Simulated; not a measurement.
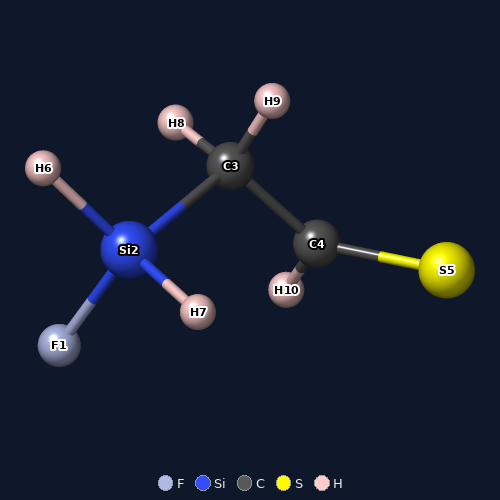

The system is C2H5FSSi, SMILES F[SiH2]CC=S; the picture shows the reference structure. The first coordinate is: dihedral Si2–C3–C4–S5; the second: dihedral F1–Si2–C3–C4. Nothing is relaxed (all other coordinates rigid). The grid has 18 × 18 points. Points are written as (first, second). Energies: kJ/mol, counted from the lowest grid point. Method: RKS PBE-D4/def2-SVP.

Its coordinates:

```tsv
atom	x (Å)	y (Å)	z (Å)
F	-1.9840	-0.7267	0.8323
Si	-1.2560	0.4108	-0.0985
C	0.4689	-0.2193	-0.5982
C	1.3237	-0.4378	0.5974
S	2.3709	0.6429	1.2375
H	-2.0851	0.6094	-1.3346
H	-1.1206	1.6698	0.7014
H	0.3102	-1.1546	-1.1782
H	0.8871	0.5718	-1.2576
H	1.1679	-1.4175	1.1015
```

Range: dihedral Si2–C3–C4–S5 from −180 to 160°; dihedral F1–Si2–C3–C4 from −180 to 160°.

Q: What landscape does the calculation give?

A: The lowest grid point is at (−100°, −60°). Higher local minima lie near (100°, 60°) (1.0 kJ/mol above the lowest at that grid point); (−80°, −180°) (1.1 kJ/mol above the lowest at that grid point); (100°, −180°) (2.2 kJ/mol above the lowest at that grid point). The highest grid point, (0°, 0°), lies 104.2 kJ/mol above the lowest. On the interpolated surface the easiest way out of the lowest well to the well at about (−90°, −175°) passes a barrier of about 6.5 kJ/mol, counted from the interpolated bottom of the well. Round the minimum the two coordinates are nearly uncoupled.

```tsv
dihedral F1–Si2–C3–C4 ↓, dihedral Si2–C3–C4–S5 →	−180	−140	−100	−60	−20	20	60	100	140
140	34.4	22.5	8.6	12.2	36.4	20.8	8.9	5.2	17.2
100	33.0	21.2	7.5	10.3	24.2	37.7	12.1	5.9	16.2
60	29.3	16.7	3.0	11.1	21.8	19.1	9.0	1.0	11.5
20	32.8	22.4	8.9	19.8	77.7	45.7	16.2	7.5	17.1
−20	33.3	20.1	6.9	13.7	43.1	79.8	22.9	9.6	19.5
−60	29.5	14.6	0.0	6.2	17.6	22.1	13.5	3.5	13.5
−100	33.1	19.2	5.0	9.6	35.4	24.9	11.9	7.9	18.1
−140	34.9	20.8	4.9	7.1	19.3	37.3	14.5	9.5	19.9
−180	30.5	17.9	1.7	5.0	10.9	11.7	7.4	2.2	14.8
```

The table holds every second grid line.

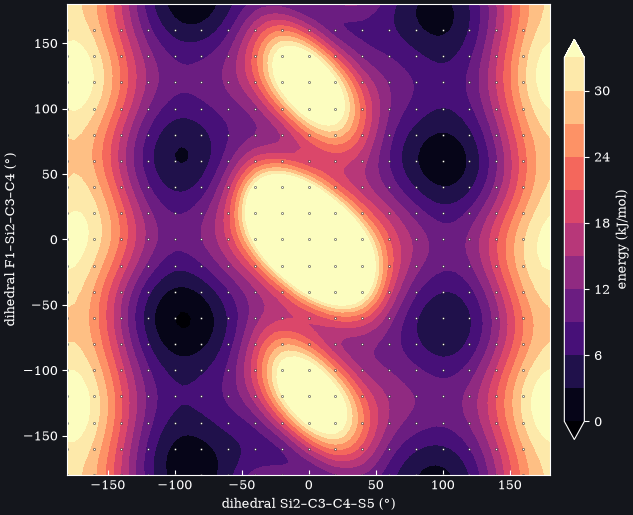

Drawn: filled contours, dots at the grid points, one colour for all values above the top of the scale. Between grid points the surface is interpolated.

Each point was launched as `dft run input.yaml --threads 1 --pin off --max-ram 2560MiB --backend cpu --events-out ev --progress --plain --runs-dir out`. The whole map (324 points run) took 20 min on 1 thread of Arm Neoverse V1, on a shared host.
